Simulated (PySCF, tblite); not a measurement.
# BCl2H5SeSi2: geometry, infrared bands and NMR shifts

Aim: predict the infrared bands and NMR shifts of BCl2H5SeSi2 (`[SiH3][Se][SiH2]B(Cl)Cl`).

Programs: tblite 0.8.0 and PySCF 2.14.0, with density-fitted response routines of our own. Each step states its level of theory. These are calculated values for one molecule in the gas phase, unless marked as measured. Atoms count from 0, in the outputs and in this text.

**1. The molecule as given**

11 atoms, charge 0, multiplicity 1; geometry from: force field or distance geometry start.

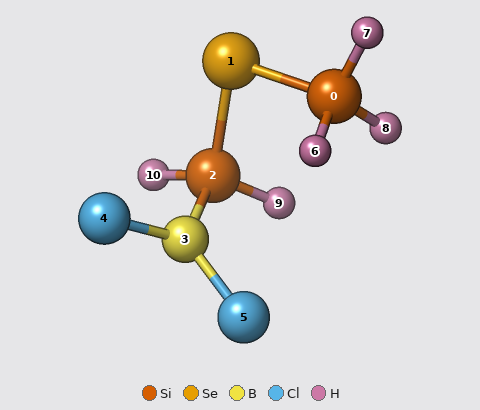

The starting geometry (silicon orange, selenium amber, boron yellow, chlorine blue, hydrogen pink), atoms numbered; sticks join atoms by distance.

**2. Geometry optimisation with GFN2-xTB**

Job settings and geometry (Å):

```
{"job": {"kind": "relax", "xc": "GFN2-xTB", "basis": "xTB"}, "charge": 0, "multiplicity": 1}
Si     1.986100    -0.290800     0.230000
Se     0.904800     1.727700     0.373900
Si    -0.910000     0.889300    -0.697200
B     -1.832600    -0.379700     0.427400
Cl    -2.445900     0.127500     2.102200
Cl    -1.985800    -2.145300    -0.098900
H      1.217000    -1.304500     0.964200
H      3.330000    -0.166800     0.814600
H      2.089600    -0.685400    -1.180600
H     -0.505600     0.236700    -1.944800
H     -1.842200     1.993900    -1.016700
```

Command:

```bash
OMP_NUM_THREADS=1 python probes_run.py task.json out
```

This one command runs all jobs of the session in turn.

Log:

```text
step      E/eV     max force
  0    -533.54372    2.409
  1    -533.72701    1.570
  2    -533.87887    0.926
  3    -533.89683    0.453
  4    -533.91729    0.266
  5    -533.92739    0.400
  6    -533.93606    0.384
  7    -533.94449    0.237
  8    -533.95075    0.197
  9    -533.95551    0.180
 10    -533.95928    0.224
 11    -533.96224    0.192
 12    -533.96462    0.131
 13    -533.96666    0.144
 14    -533.96860    0.141
 15    -533.97053    0.162
 16    -533.97237    0.141
 17    -533.97402    0.138
 18    -533.97537    0.136
 19    -533.97657    0.103
 20    -533.97811    0.170
 21    -533.98034    0.235
 22    -533.98302    0.235
 23    -533.98529    0.148
 24    -533.98671    0.102
 25    -533.98753    0.083
 26    -533.98835    0.116
 27    -533.98945    0.123
 28    -533.99051    0.090
 29    -533.99136    0.092
 30    -533.99210    0.076
 31    -533.99278    0.080
 32    -533.99331    0.054
 33    -533.99368    0.054
 34    -533.99402    0.053
 35    -533.99448    0.075
 36    -533.99500    0.082
 37    -533.99538    0.052
 38    -533.99557    0.031
 39    -533.99570    0.030
 40    -533.99588    0.043
 41    -533.99617    0.053
 42    -533.99654    0.056
 43    -533.99687    0.046
 44    -533.99709    0.032
 45    -533.99727    0.037
 46    -533.99753    0.042
 47    -533.99794    0.076
 48    -533.99845    0.089
 49    -533.99882    0.064
 50    -533.99898    0.027
 51    -533.99904    0.021
 52    -533.99911    0.028
 53    -533.99924    0.035
 54    -533.99940    0.041
 55    -533.99953    0.029
 56    -533.99961    0.020
 57    -533.99965    0.021
 58    -533.99972    0.025
 59    -533.99986    0.036
 60    -534.00009    0.052
 61    -534.00039    0.051
 62    -534.00062    0.030
 63    -534.00075    0.026
 64    -534.00084    0.028
 65    -534.00097    0.034
 66    -534.00122    0.037
 67    -534.00163    0.039
 68    -534.00213    0.044
 69    -534.00249    0.042
 70    -534.00261    0.034
 71    -534.00282    0.055
 72    -534.00295    0.037
 73    -534.00311    0.026
 74    -534.00318    0.032
 75    -534.00330    0.035
 76    -534.00341    0.032
 77    -534.00357    0.020
 78    -534.00367    0.019
 79    -534.00371    0.018
 80    -534.00375    0.017
 81    -534.00382    0.017
 82    -534.00395    0.021
 83    -534.00415    0.030
 84    -534.00437    0.037
 85    -534.00454    0.030
 86    -534.00463    0.020
 87    -534.00468    0.015
 88    -534.00472    0.016
 89    -534.00475    0.017
 90    -534.00479    0.020
 91    -534.00485    0.017
 92    -534.00491    0.013
 93    -534.00495    0.015
 94    -534.00496    0.016
 95    -534.00498    0.015
 96    -534.00501    0.014
 97    -534.00510    0.028
 98    -534.00533    0.051
 99    -534.00585    0.083
100    -534.00646    0.098
101    -534.00714    0.066
102    -534.00783    0.072
103    -534.00806    0.055
104    -534.00848    0.058
105    -534.00861    0.118
106    -534.00926    0.043
107    -534.00969    0.060
108    -534.01062    0.043
109    -534.01032    0.120
110    -534.01121    0.043
111    -534.01151    0.032
112    -534.01164    0.042
113    -534.01174    0.038
114    -534.01196    0.028
115    -534.01209    0.029
116    -534.01221    0.034
117    -534.01229    0.024
118    -534.01237    0.026
119    -534.01239    0.012
120    -534.01242    0.018
121    -534.01245    0.011
122    -534.01249    0.011
123    -534.01251    0.009
```

Hardware: 1 thread of Arm Neoverse N1, shared host.

Step by step: (not every step is listed)

| step | energy from step 0 (eV) | largest force (eV/Å) |
| --- | --- | --- |
| 0 | 0.0000 | 2.4093 |
| 1 | -0.1833 | 1.5701 |
| 2 | -0.3351 | 0.9260 |
| 3 | -0.3531 | 0.4529 |
| 4 | -0.3736 | 0.2661 |
| 5 | -0.3837 | 0.4003 |
| 6 | -0.3923 | 0.3837 |
| 7 | -0.4008 | 0.2370 |
| 8 | -0.4070 | 0.1968 |
| 19 | -0.4329 | 0.1027 |
| 30 | -0.4484 | 0.0757 |
| 41 | -0.4524 | 0.0530 |
| 52 | -0.4554 | 0.0276 |
| 63 | -0.4570 | 0.0256 |
| 74 | -0.4595 | 0.0316 |
| 85 | -0.4608 | 0.0301 |
| 96 | -0.4613 | 0.0140 |
| 107 | -0.4660 | 0.0600 |
| 118 | -0.4687 | 0.0262 |
| 119 | -0.4687 | 0.0123 |
| 120 | -0.4687 | 0.0177 |
| 121 | -0.4687 | 0.0115 |
| 122 | -0.4688 | 0.0112 |
| 123 | -0.4688 | 0.0088 |

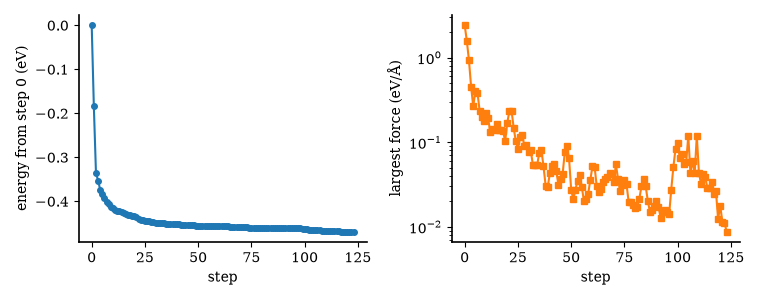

Energy and largest force along the relaxation.

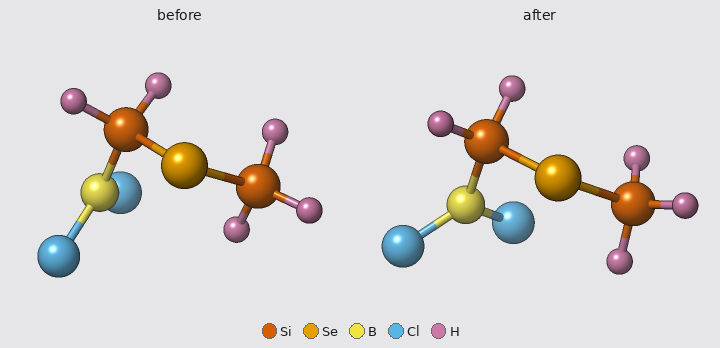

Before and after, at one scale.

Close pairs (by a distance rule), those that changed most:

| bond | before (Å) | after (Å) | change (Å) |
| --- | --- | --- | --- |
| B3–Cl4 | 1.854 | 1.714 | -0.140 |
| B3–Cl5 | 1.849 | 1.724 | -0.124 |
| Si2–B3 | 1.930 | 1.982 | +0.051 |
| Se1–Si2 | 2.268 | 2.301 | +0.034 |
| Si2–H10 | 1.480 | 1.459 | -0.021 |
| Si0–H7 | 1.471 | 1.455 | -0.016 |
| Si0–H8 | 1.468 | 1.458 | -0.010 |
| Si0–H6 | 1.469 | 1.459 | -0.010 |

The final coordinates are the input of the step that follows.

**3. Vibrational analysis with GFN2-xTB**

Job settings and geometry (Å):

```
{"job": {"kind": "ir", "xc": "GFN2-xTB", "basis": "xTB"}, "charge": 0, "multiplicity": 1}
Si     2.089932    -0.461749     0.261719
Se     0.948995     1.532266     0.277470
Si    -1.064477     1.007978    -0.706321
B     -1.909693    -0.418883     0.378247
Cl    -3.181075    -0.097295     1.482436
Cl    -1.315519    -2.035821     0.300745
H      1.634152    -1.257529     1.396279
H      3.484908    -0.070768     0.394162
H      1.801251    -1.120142    -1.006731
H     -0.745408     0.622110    -2.084546
H     -1.737641     2.302504    -0.719423
```

Log:

```text
mode    cm-1     km/mol
  1      12.5      0.53
  2      29.1      3.52
  3      53.7      1.49
  4      87.7      0.86
  5     115.2      0.34
  6     131.1      0.80
  7     229.7     11.86
  8     318.0     21.47
  9     346.0     25.85
 10     362.4      8.14
 11     404.4      4.68
 12     431.8     36.00
 13     513.4     35.73
 14     527.8     20.58
 15     575.2      1.04
 16     662.7    382.53
 17     715.7     27.93
 18     739.5    393.06
 19     750.2    207.29
 20     765.7    151.79
 21     772.0    341.97
 22     841.7     16.83
 23    2234.4    204.44
 24    2295.4    173.91
 25    2300.4    199.82
 26    2305.0    256.97
 27    2336.4    223.32
```

The strongest bands and the atoms that carry them (share of the mass-weighted mode):

| cm⁻¹ | km/mol | atoms |
| --- | --- | --- |
| 663 | 382.5 | H10 49 %, H9 39 % |
| 740 | 393.1 | H8 44 %, H7 43 % |
| 750 | 207.3 | H8 32 %, H7 29 %, H6 26 % |
| 772 | 342.0 | H10 41 %, H9 40 % |
| 2234 | 204.4 | H9 96 % |
| 2300 | 199.8 | H10 51 %, H8 41 % |
| 2305 | 257.0 | H8 52 %, H10 43 % |
| 2336 | 223.3 | H7 95 % |

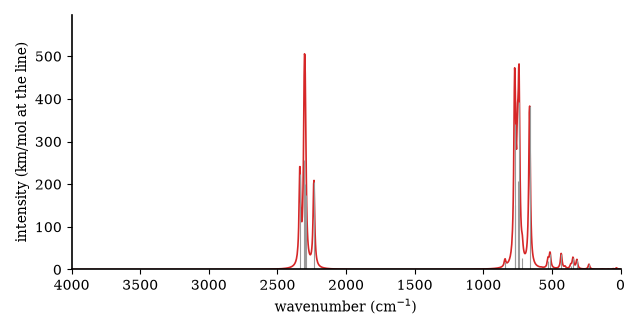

The infrared spectrum from these modes, unscaled. Lines are broadened to a width of 14 cm⁻¹ (Lorentzian).

**4. NMR shieldings: PBE0/pcSseg-1**

The job, as its differences from that of step 3:

```diff
@@ -1,2 +1,2 @@
-{"job": {"kind": "ir", "xc": "GFN2-xTB", "basis": "xTB"}, "charge": 0, "multiplicity": 1}
+{"job": {"kind": "nmr", "xc": "PBE0", "basis": "pcSseg-1"}, "charge": 0, "multiplicity": 1}
 Si     2.089932    -0.461749     0.261719
```

Level: GIAO PBE0/pcSseg-1 NMR shielding, non-relativistic, gas phase.

Log:

```text
coarse grid: 50328 points
cycle   1  E = -3927.6903418099  dE = -5.283e-01  |g| = 6.882e-01  |ddm| = 3.293e+00
cycle   2  E = -3927.6833487821  dE =  6.993e-03  |g| = 4.516e-01  |ddm| = 7.507e-01
cycle   3  E = -3927.7130948279  dE = -2.975e-02  |g| = 1.852e-01  |ddm| = 5.941e-01
cycle   4  E = -3927.7230121789  dE = -9.917e-03  |g| = 3.866e-02  |ddm| = 2.217e-01
cycle   5  E = -3927.7232423686  dE = -2.302e-04  |g| = 3.663e-03  |ddm| = 3.338e-02
cycle   6  E = -3927.7232450775  dE = -2.709e-06  |g| = 1.482e-03  |ddm| = 7.764e-03
final grid: 98488 points
cycle   7  E = -3927.7232864357  dE =  1.508e-07  |g| = 1.858e-03  |ddm| = 5.459e-03
cycle   8  E = -3927.7232860357  dE =  3.999e-07  |g| = 2.396e-03  |ddm| = 6.051e-03
cycle   9  E = -3927.7232873703  dE = -1.335e-06  |g| = 1.546e-04  |ddm| = 3.170e-03
cycle  10  E = -3927.7232873766  dE = -6.312e-09  |g| = 3.401e-05  |ddm| = 2.067e-04
cycle  11  E = -3927.7232873769  dE = -3.511e-10  |g| = 3.307e-06  |ddm| = 4.221e-05
converged SCF energy = -3927.7232873769

GIAO shielding tensors (ppm)
atom      isotropic    diamagn.    paramagn.     s11        s22        s33       span
  0 Si     407.440     879.030    -471.590    374.494    400.421    447.404     72.910
  1 Se    2484.547    3002.916    -518.369   2284.987   2539.183   2629.470    344.484
  2 Si     409.939     878.642    -468.704    397.016    403.945    428.855     31.840
  3 B       33.181     194.792    -161.611    -21.455     24.152     96.846    118.301
  4 Cl     573.831    1147.201    -573.370    223.535    602.425    895.532    671.997
  5 Cl     575.195    1149.033    -573.838    221.805    602.299    901.481    679.676
  6 H       27.018      29.198      -2.180     22.834     25.725     32.495      9.661
  7 H       27.023      28.316      -1.294     22.344     24.626     34.099     11.755
  8 H       26.930      29.098      -2.168     23.412     24.663     32.715      9.303
  9 H       26.855      28.121      -1.265     22.860     24.752     32.954     10.093
 10 H       27.019      28.203      -1.184     22.658     25.133     33.266     10.608
```

It took 71 s on 1 thread of Arm Neoverse N1, shared host; peak memory 0.85 GiB.

The references, computed at this level on geometries of the same kind, shield at (ppm): 1H TMS 31.72, 29Si TMS 349.2, 11B BF3·OEt2 100.1, 77Se Me2Se 1758, 35Cl HCl 950. Their shielding less the atom's gives the shift. The references are single molecules in the gas phase. Atoms listed in one row are averaged.

| atoms | environment | σ (ppm) | δ (ppm) |
| --- | --- | --- | --- |
| H9, H10 | hydrogen on a silicon bonded to B, Se | 26.94 | 4.78 |
| H6, H7, H8 | hydrogen on a silicon bonded to Se | 26.99 | 4.73 |
| Si0 | silicon bonded to Se, 3 H | 407.4 | -58.3 |
| Si2 | silicon bonded to B, Se, 2 H | 409.9 | -60.8 |
| Se1 | selenium bonded to 2 Si | 2485 | -726 |
| B3 | boron bonded to 2 Cl, Si | 33.2 | 66.9 |
| Cl4, Cl5 | chlorine bonded to B | 575 | 375 |

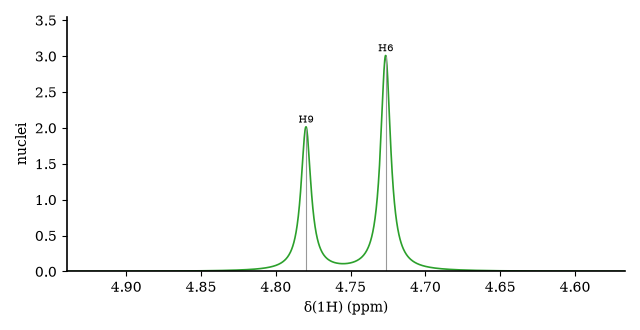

1H lines at the computed shifts, without couplings. Lines are broadened to a width of 0.01 ppm (Lorentzian).

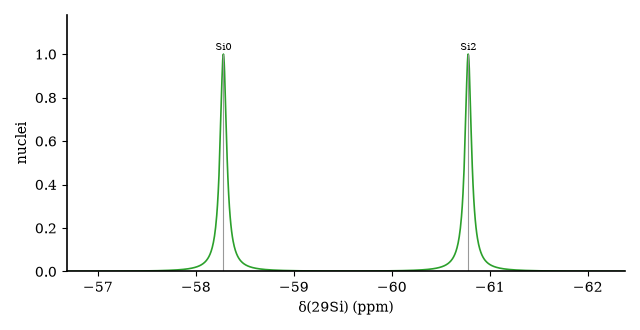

29Si lines at the computed shifts, without couplings. Lines are broadened to a width of 0.08 ppm (Lorentzian).

Charges from the same density, by scheme (e):

| atoms | Mulliken | IAO | Hirshfeld | ESP fit |
| --- | --- | --- | --- | --- |
| Si0 | 0.50 | 0.49 | 0.27 | 0.30 |
| Se1 | -0.60 | -0.32 | -0.14 | -0.30 |
| Si2 | 0.52 | 0.49 | 0.21 | 0.24 |
| B3 | 0.10 | -0.14 | 0.07 | 0.11 |
| Cl4, Cl5 | -0.14 | -0.01 | -0.03 | -0.07 |

ESP fit charges:

| atom | value (e) |
| --- | --- |
| Si0 | 0.30 |
| Se1 | -0.30 |
| Si2 | 0.24 |
| B3 | 0.11 |
| Cl4 | -0.07 |
| Cl5 | -0.06 |
| H6 | -0.05 |
| H7 | -0.01 |
| H8 | -0.07 |
| H9 | -0.06 |
| H10 | -0.01 |

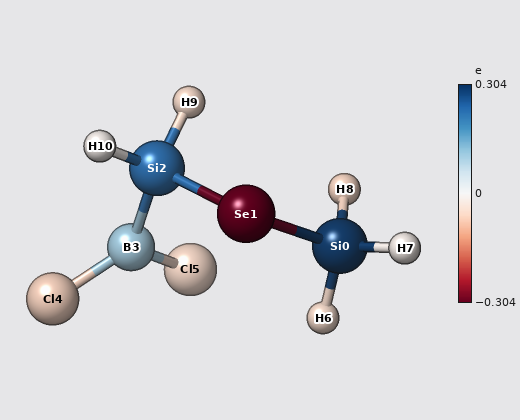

ESP fit charges, as colours on the atoms.

Mayer bond orders: Si0–Se1 0.92, Se1–Si2 0.94, Si2–B3 0.86, B3–Cl4 1.19, B3–Cl5 1.16.

The fields below are evaluated on a grid from the run's orbitals.

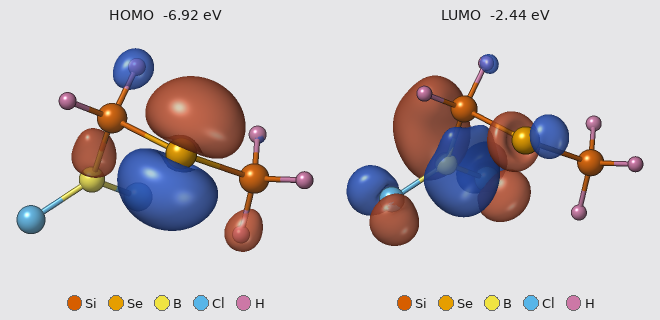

PBE0/pcSseg-1 orbitals near the gap, drawn at the value that encloses 70 % of each; the two colours are the two signs.

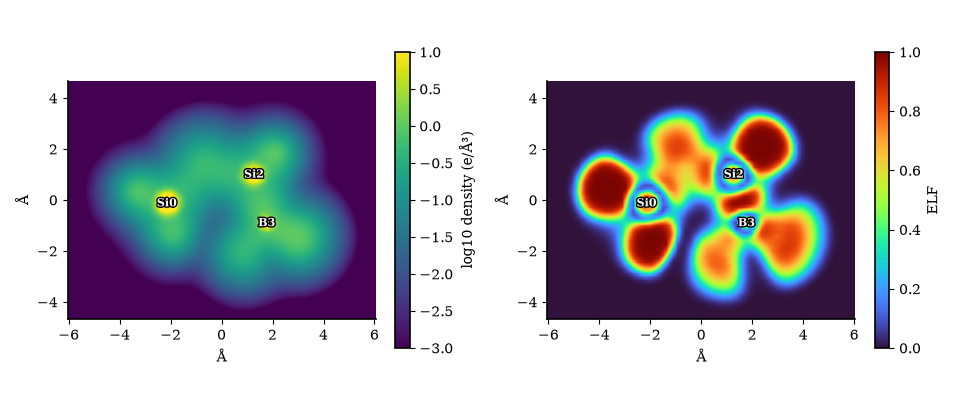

Density (left) and ELF (right) in a plane through or near 3 of the atoms.

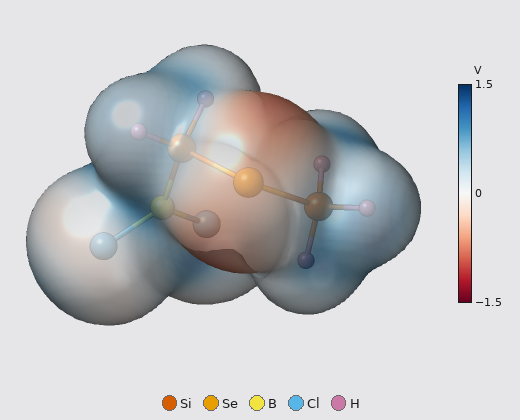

The potential that a unit positive charge feels on the 0.002 e/bohr³ surface, from -0.72 V near Se1 to 1.50 V near Si2.

**5. What came out**

| quantity | value |
| --- | --- |
| strongest single infrared mode (GFN2-xTB) | 740 cm⁻¹, 393 km/mol |
| zero-point energy (GFN2-xTB) | 29.8 kcal/mol |
| 1H shifts against TMS (PBE0/pcSseg-1, means over atoms taken as alike) | 4.78, 4.73 ppm |
| 29Si shifts against TMS (PBE0/pcSseg-1) | -58.3, -60.8 ppm |
| 77Se shifts against Me2Se (PBE0/pcSseg-1) | -726 ppm |
| 11B shifts against BF3·OEt2 (PBE0/pcSseg-1) | 66.9 ppm |
| 35Cl shifts against HCl (PBE0/pcSseg-1, means over atoms taken as alike) | 375 ppm |
| surface potential, least and greatest | -0.72 V and 1.50 V |

**Reading.** The optimisation took 123 steps and gained 0.469 eV; among the close pairs (by a distance rule), B3–Cl4 changed most, from 1.854 to 1.714 Å. All 27 modes are real, so the xTB geometry is a minimum. The strongest single mode, at 740 cm⁻¹, moves mainly H8 and H7. Unscaled tight-binding wavenumbers are off by several per cent, some by more. Its intensities can rank the bands wrongly. At PBE0/pcSseg-1: The widest tensor belongs to Cl4, Cl5: span 676 ppm, with a paramagnetic part of -574 ppm. By nearest atom (PBE0/pcSseg-1), the HOMO sits on Se1 78 % and the LUMO on B3 52 %; Cl4, Cl5 about 12 % each. Spin-orbit coupling is left out, which matters for shieldings and couplings at and beside the heavy atoms.
